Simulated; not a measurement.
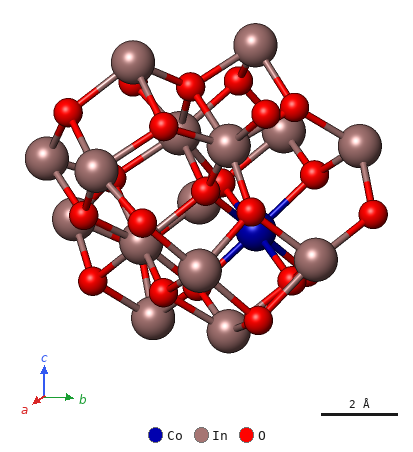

A defect cell of composition CoIn31O48 (cell charge +1), before the relaxation. Style: ball-and-stick. Shown: the atoms within 5.0 Å of the atom that moves most (axes of the cell of the calculation (origin shifted)), slightly off an axis.

The atoms of the start lie slightly off their symmetric places, so part of the fall in energy undoes that.

Theory: DFT, PBEsol, PAW, plane waves.

(plane-wave cutoff 420 eV; k-point mesh 1 × 1 × 1; mesh shifted by (0.25, 0.25, 0.25); collinear spin; atoms relaxed in a fixed cell; force threshold 0.03 eV/Å; at most 80 steps)

```xyz
80
Lattice="10.1614 0.0000 0.0000 0.0000 10.1614 0.0000 0.0000 0.0000 10.1614" Properties=species:S:1:pos:R:3 pbc="T T T"
Co    2.5161    2.5146    2.5601
In    4.7244   10.1584    2.5335
In    0.3442    0.0073    7.5884
In    2.5352    4.7831   10.1418
In    7.6038    0.3698    0.0172
In    0.0134    2.5018    4.7510
In   10.1521    7.6127    0.3441
In    0.3406    5.0664    2.5389
In    2.5064    0.3613    5.0806
In    5.0828    2.5542    0.3614
In    5.4380    5.0980    2.5546
In    7.6295    5.4119    0.0041
In    2.5485    9.8083   10.1564
In    5.0749    2.5502    5.4218
In    5.4121   10.1428    7.6027
In    9.7953    0.0223    2.5660
In    7.5862    2.5264    2.5385
In    7.6051    4.7474    5.0742
In    2.4945    5.4057    5.0597
In    0.0051    7.6186    5.4130
In    0.0085    2.5518    9.8138
In    2.5638    7.6061    2.5542
In    5.0657    7.6287    4.7358
In    2.5601    2.5079    7.6351
In    4.7235    5.1007    7.6592
In    7.6293    7.6422    7.6480
In    2.5260    7.5825    7.5901
In    7.6110    7.6320    2.5523
In    7.5881    2.5422    7.6461
In    9.8060    5.0525    7.6055
In    7.6351    9.8179    5.0886
In    5.0880    7.6319    9.7824
O     3.9488    1.5517    3.8781
O     6.2223    3.5358    3.9221
O     1.0981    1.5754    6.2901
O     3.8752    3.9401    1.5753
O     3.8826    6.2129    3.5385
O     6.2926    1.1080    1.5739
O     1.5557    3.8453    3.9726
O     3.5047    3.8961    6.2282
O     1.5795    6.2636    1.1185
O     1.1329    3.4987    1.2034
O     1.2093    1.1201    3.5011
O     3.5250    1.1830    1.1687
O     6.1844    6.6303    1.1870
O     3.9500    8.5599    1.2131
O     8.6029    8.9650    1.1215
O     6.6529    3.8725    1.0748
O     8.9613    1.0811    8.5977
O     6.6394    1.2260    6.1892
O     8.5719    1.2338    3.9609
O     3.8665    1.1067    6.6808
O     9.0480    3.5204    6.2767
O     9.0322    1.5678    1.2307
O     8.9686    3.9614    3.5090
O     8.9896    6.2176    1.5881
O     1.0911    8.6080    8.9651
O     1.1860    6.1915    6.6418
O     1.1969    3.9629    8.5613
O     1.1250    6.6659    3.8853
O     6.2814    9.0378    3.5331
O     1.1846    9.0250    1.5699
O     3.5355    8.9594    3.9705
O     1.5563    8.9373    6.1751
O     3.4781    6.2833    9.0600
O     3.9411    3.4991    8.9944
O     6.1740    1.5801    8.9416
O     1.5835    1.1985    9.1037
O     9.0021    6.6365    8.9387
O     8.9483    9.0166    6.7026
O     6.6415    8.9374    9.0577
O     6.1854    8.5721    6.2878
O     3.9763    6.6697    6.2762
O     9.0523    8.5855    3.8861
O     6.2718    6.1830    8.6425
O     6.2841    3.9704    6.6331
O     3.8828    9.0351    8.5864
O     8.6133    6.2827    6.1985
O     6.6602    6.2900    3.9891
O     8.6068    3.8755    9.0539
```

**Predict the outcome.**

After 5 geometry steps the energy has fallen by 2.286 eV per cell of the calculation. Largest force component: 0.87 eV/Å at the start, 0.025 eV/Å at the end. The largest moves, 0.27 Å, are those of O33 and O39. O33 goes along [−2 2 −1]. Largest moves by element: O 0.27 Å, In 0.12 Å, Co 0.03 Å. The cell doesn't change. Some distances before and after: Co1–O36 2.202 → 1.931 Å, Co1–O33 2.172 → 1.933 Å, Co1–O43 2.130 → 1.933 Å, In19–O39 2.121 → 2.220 Å. Bond angles that change, for instance: O33–In9–O43 78.9° → 69.3°, In2–O33–In14 125.6° → 116.1°, In9–O43–In16 125.3° → 116.1°.

Step by step:

| step | E − E(0), meV/atom | largest force component, eV/Å |
| --- | --- | --- |
| 0 | 0.00 | 0.8727 |
| 1 | -11.12 | 0.4930 |
| 2 | -24.92 | 0.7823 |
| 3 | -28.32 | 0.1026 |
| 4 | -28.53 | 0.0728 |
| 5 | -28.57 | 0.0246 |

After the run, drawn alike:

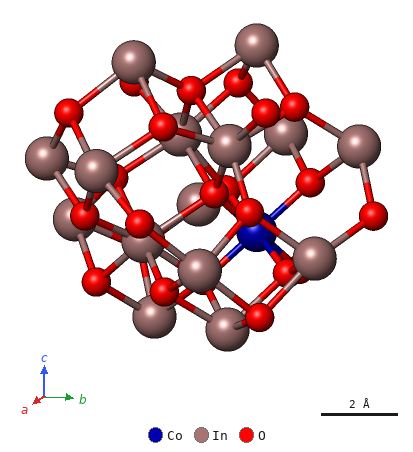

Limits of the set-up: the cell is charged, on a uniform background, and energies carry no finite-size correction.

Run time: the PBEsol relaxation behind this (80 atoms in its input) took 21 s of wall time on one NVIDIA GB200 GPU, with 8 threads of Arm Neoverse V2. The command was `dft run in.yaml --threads 8 --pin off --max-ram 118750MiB --runs-dir r --events-out ev --progress --plain --backend cuda --devices 0, --max-vram 170GiB`. The host was shared, so the time is rough. The program was a development build.
